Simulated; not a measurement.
```xyz
7
charge 0, multiplicity 1
C    -0.7067    0.7154    0.1783
Al    0.6368   -0.6806    0.3278
O     0.1598   -2.0537    1.2121
S    -0.9796    0.0657   -1.3000
H     0.7274   -2.8139    1.3222
H    -1.3112    1.5511    0.5274
H     2.1268   -0.4232   -0.1179
```

Work out the structure from the coordinates.

It has 7 atoms: 1 carbon, 3 hydrogen, 1 aluminium, 1 oxygen and 1 sulfur (CH3AlOS). The point group is C1. Coordination, clear cases only: 1 O bent.

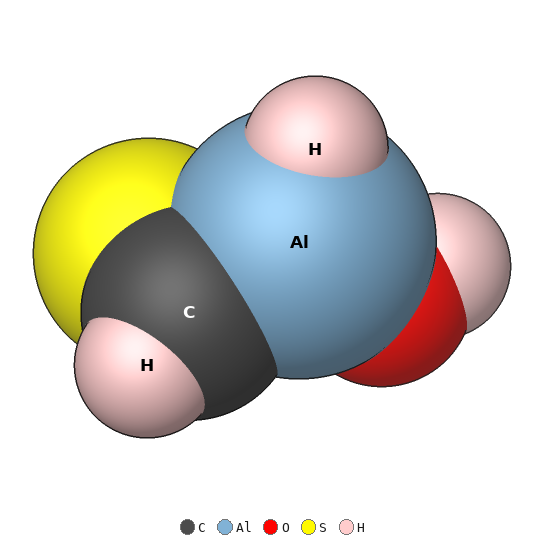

Simulated data, not a measurement (program: the program).

The r2SCAN-D4/def2-TZVPP run behind this (7 atoms in its input) took 5 s on 2 threads of Arm Neoverse V2. The host was shared with other jobs. The program was a development build.
